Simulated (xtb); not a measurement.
# C3H4FN (SMILES N=C/C=C\F) at GFN2-xTB

What is the vertical ionisation energy of C3H4FN at GFN2-xTB? 

Program for the calculation: xtb 6.7.1.

13 further runs of the same task are left out: 13 set aside as unsound or not needed.

**1. The structure to begin with**

The species is C3H4FN (9 atoms), meant as a singlet with charge 0. As SMILES, `N=C/C=C\F`. Geometry: relaxed at GFN2-xTB. This is one conformer, not always the lowest.

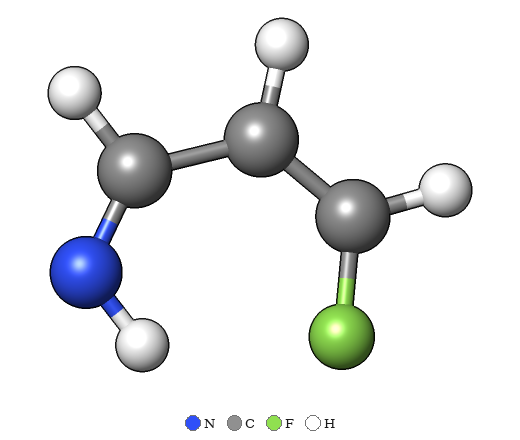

The structure, seen from a chosen angle (nitrogen blue, carbon grey, fluorine green, hydrogen white).

**2. Energy and forces at GFN2-xTB**

in.coord

```
$coord angs
     0.9158000     0.9419700    -1.3264900  N
     1.0614400    -0.0098000    -0.5180000  C
     0.1217000    -0.5608300     0.4654200  C
    -1.1231800    -0.1542600     0.6940900  C
    -1.7097700     0.8499300     0.0343500  F
     0.0119400     1.4099300    -1.3056300  H
     2.0280400    -0.5085600    -0.5402100  H
     0.4813200    -1.3837400     1.0648100  H
    -1.7872900    -0.5846500     1.4316600  H
$end
```

On the command line:

```sh
$ xtb in.coord --grad --chrg 0 > out.txt 2> xtb.err
```

Log:

```text
* xtb version 6.7.1
[...]
          :  # basis functions                  24          :
[...]
          :  # electrons                        28          :
[...]
          :  Hamiltonian                  GFN2-xTB          :
[...]
          :  net charge                          0          :
          :  unpaired electrons                  0          :
[...]
   *** convergence criteria satisfied after 11 iterations ***
[...]
         ::                     SUMMARY                     ::
         :::::::::::::::::::::::::::::::::::::::::::::::::::::
         :: total energy             -16.045082608248 Eh    ::
         :: gradient norm              0.000717241334 Eh/a0 ::
         :: HOMO-LUMO gap              2.521682413686 eV    ::
         ::.................................................::
         :: SCC energy               -16.242509930318 Eh    ::
         :: -> isotropic ES            0.018796594087 Eh    ::
         :: -> anisotropic ES          0.000921156442 Eh    ::
         :: -> anisotropic XC          0.010716050022 Eh    ::
         :: -> dispersion             -0.004218844688 Eh    ::
         :: repulsion energy           0.197427322070 Eh    ::
         :: add. restraining           0.000000000000 Eh    ::
         :: total charge               0.000000000000 e     ::
         :::::::::::::::::::::::::::::::::::::::::::::::::::::
[...]
        14        2.0000           -0.3825035             -10.4084 (HOMO)
        15                         -0.2898333              -7.8868 (LUMO)
[...]
     #   Z          covCN         q      C6AA      α(0)
     1   7 N        1.772    -0.295    28.450     7.898
     2   6 C        2.818     0.095    25.873     8.334
     3   6 C        2.889    -0.066    29.630     8.924
     4   6 C        2.694     0.136    25.020     8.186
     5   9 F        0.786    -0.195    11.182     3.950
     6   1 H        0.860     0.163     1.316     1.797
     7   1 H        0.925     0.046     2.365     2.405
     8   1 H        0.926     0.057     2.229     2.335
     9   1 H        0.925     0.057     2.231     2.336
[...]
     #   Z sym  total        # sym  WBO       # sym  WBO       # sym  WBO
 ---------------------------------------------------------------------------
     1   7 N    3.038 --     2 C    1.920     6 H    0.942
     2   6 C    3.972 --     1 N    1.920     3 C    1.069     7 H    0.955
     3   6 C    3.986 --     4 C    1.815     2 C    1.069     8 H    0.965
     4   6 C    3.885 --     3 C    1.815     5 F    0.993     9 H    0.959
     5   9 F    1.142 --     4 C    0.993
     6   1 H    0.973 --     1 N    0.942
     7   1 H    0.998 --     2 C    0.955
     8   1 H    0.997 --     3 C    0.965
     9   1 H    0.997 --     4 C    0.959
 ---------------------------------------------------------------------------
[...]
molecular dipole:
                 x           y           z       tot (Debye)
 q only:        0.048      -0.633       0.574
   full:       -0.247      -0.860       0.933       3.286
molecular quadrupole (traceless):
[...]
          | TOTAL ENERGY              -16.045082608248 Eh   |
          | GRADIENT NORM               0.000717241334 Eh/α |
          | HOMO-LUMO GAP               2.521682413686 eV   |
           -------------------------------------------------
[...]
```

Standard error:

```text
normal termination of xtb
```

It took 0.025 s on 1 thread of Intel Xeon Platinum 8488C (Sapphire Rapids), shared host.

**3. The doublet cation**

.CHRG

```
1
```

.UHF

```
1
```

start.xyz

```xyz
9
C3H4FN
N      0.91580     0.94197    -1.32649
C      1.06144    -0.00980    -0.51800
C      0.12170    -0.56083     0.46542
C     -1.12318    -0.15426     0.69409
F     -1.70977     0.84993     0.03435
H      0.01194     1.40993    -1.30563
H      2.02804    -0.50856    -0.54021
H      0.48132    -1.38374     1.06481
H     -1.78729    -0.58465     1.43166
```

On the command line:

```sh
$ xtb --gfn 2 --grad -- start.xyz | tee start.out
```

Log, shortened:

```text
* xtb version 6.7.1
[...]
          :  # basis functions                  24          :
[...]
          :  # electrons                        27          :
[...]
          :  Hamiltonian                  GFN2-xTB          :
[...]
          :  net charge                          1          :
          :  unpaired electrons                  1          :
[...]
   *** convergence criteria satisfied after 13 iterations ***
[...]
         ::                     SUMMARY                     ::
         :::::::::::::::::::::::::::::::::::::::::::::::::::::
         :: total energy             -15.517710910754 Eh    ::
         :: gradient norm              0.078844954822 Eh/a0 ::
         :: HOMO-LUMO gap              3.269381337902 eV    ::
         ::.................................................::
         :: SCC energy               -15.715138232824 Eh    ::
         :: -> isotropic ES            0.124196104146 Eh    ::
         :: -> anisotropic ES         -0.014765144639 Eh    ::
         :: -> anisotropic XC          0.010188905934 Eh    ::
         :: -> dispersion             -0.003467292314 Eh    ::
         :: repulsion energy           0.197427322070 Eh    ::
         :: add. restraining           0.000000000000 Eh    ::
         :: total charge               1.000000000000 e     ::
         :::::::::::::::::::::::::::::::::::::::::::::::::::::
[...]
        14        1.0102           -0.6615652             -18.0021 (HOMO)
        15                         -0.5414177             -14.7327 (LUMO)
[...]
molecular dipole:
                 x           y           z       tot (Debye)
 q only:        0.474      -0.300       0.055
   full:        0.387      -0.395       0.186       1.482
molecular quadrupole (traceless):
[...]
          | TOTAL ENERGY              -15.517710910754 Eh   |
          | GRADIENT NORM               0.078844954822 Eh/α |
          | HOMO-LUMO GAP               3.269381337902 eV   |
           -------------------------------------------------
[...]
```

Standard error:

```text
normal termination of xtb
```

Wall time 0.025 s (1 thread of Intel Xeon Platinum 8488C (Sapphire Rapids), shared host).

**4. Summary of results**

At GFN2-xTB:

| quantity | value |
| --- | --- |
| singlet C3H4FN: total energy | -16.04508 Eh |
| singlet C3H4FN: dipole moment | 3.29 D |
| singlet C3H4FN: HOMO energy | -10.41 eV |
| singlet C3H4FN: LUMO energy | -7.89 eV |
| singlet C3H4FN: HOMO–LUMO gap | 2.52 eV |
| singlet C3H4FN: dispersion energy | -11.08 kJ/mol |
| singlet C3H4FN: largest force on an atom | 0.021 eV/Å |
| singlet C3H4FN: mean polarisability (D4 model) | 46.2 bohr³ |
| doublet cation: total energy | -15.51771 Eh |
| doublet cation: HOMO energy (partly filled) | -18.00 eV |
| doublet cation: LUMO energy | -14.73 eV |
| doublet cation: dispersion energy | -9.10 kJ/mol |
| doublet cation: largest force on an atom | 2.878 eV/Å |
| doublet cation: mean polarisability (D4 model) | 42.3 bohr³ |
| vertical ionisation energy (to the doublet cation) | 14.351 eV |

In words: Removing an electron at fixed nuclei costs 14.35 eV (1385 kJ/mol). No empirical shift is applied, and without it xTB methods put this difference several eV too high. Mulliken charges (singlet C3H4FN) run from -0.29 on N1 to +0.16 on H6. Mulliken charges (doublet cation) run from -0.10 on F5 to +0.29 on H6.
